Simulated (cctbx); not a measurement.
# Bonding in the diffraction of LiAl₃

LiAl₃ in the cubic space group Pm3̄m, with a = 4.029 Å. Static structure factors of the conventional cell, from a density by PBE in GPAW (a 550 eV cutoff and 6 × 6 × 6 k-points), are set against those of free spherical atoms at the same places. The cell and the atoms were relaxed with PBE first. The right panel gives the relative changes of the structure factors for X-rays and for electrons, without the weakest reflections.

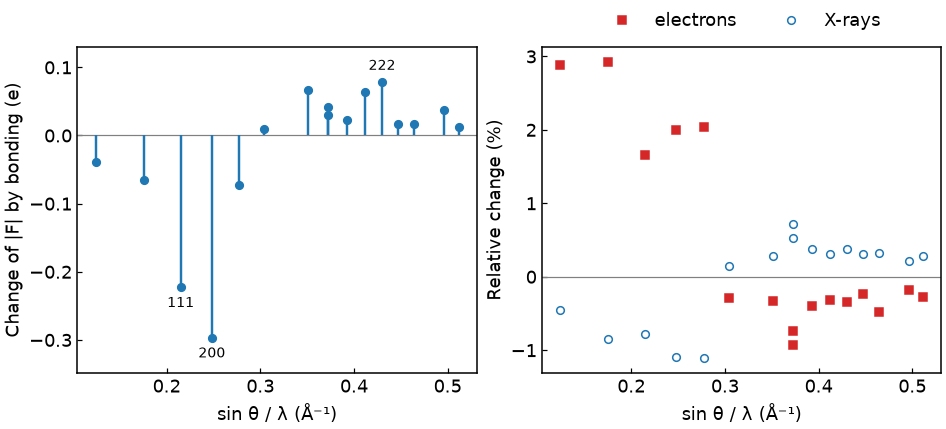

Among the reflections shown the largest change is on 200: |F| goes from 27.06 to 26.76 e, a change of −1.1 %. Past 0.35 Å⁻¹ no reflection shown changes by more than 0.08 e. The outer electrons, which bonding moves, are spread out in space, so they scatter to low angles; the compact cores rule the rest. Electrons feel the nuclei and the electrons together, and at low angles the two nearly cancel, so the same change of density weighs more: for electrons the structure factor of 110 changes by 2.9 %, for X-rays by −0.8 %.

| reflection | d (Å) | free atoms (e) | crystal (e) | change (e) |
| --- | --- | --- | --- | --- |
| 100 | 4.029 | 8.63 | 8.59 | −0.039 |
| 110 | 2.849 | 7.78 | 7.71 | −0.066 |
| 111 | 2.326 | 28.51 | 28.29 | −0.223 |
| 200 | 2.014 | 27.06 | 26.76 | −0.297 |
| 210 | 1.802 | 6.56 | 6.49 | −0.073 |
| 211 | 1.645 | 6.31 | 6.32 | 0.009 |
| 220 | 1.424 | 23.23 | 23.29 | 0.066 |
| 221 | 1.343 | 5.72 | 5.76 | 0.041 |

The run says nothing on whether this crystal structure is the stable one.

Unless a measurement is named, the values are calculated.

Measured cost of this study's runs, whether or not they are used above (LiAl3), on shared hosts:

| program | run | level | atoms | k-mesh | cutoff | hardware | wall time |
| --- | --- | --- | --- | --- | --- | --- | --- |
| GPAW | SCF and density | PBE | 4 | 6×6×6 | 550 eV | 4 MPI ranks of Arm Neoverse N1 | 8.3 s |
| cctbx | structure factors | – | – | – | – | 1 thread of Arm Neoverse N1 | 0.4 s |

Each time is that of one step. Some steps read the files of earlier runs, which need not all be listed here.
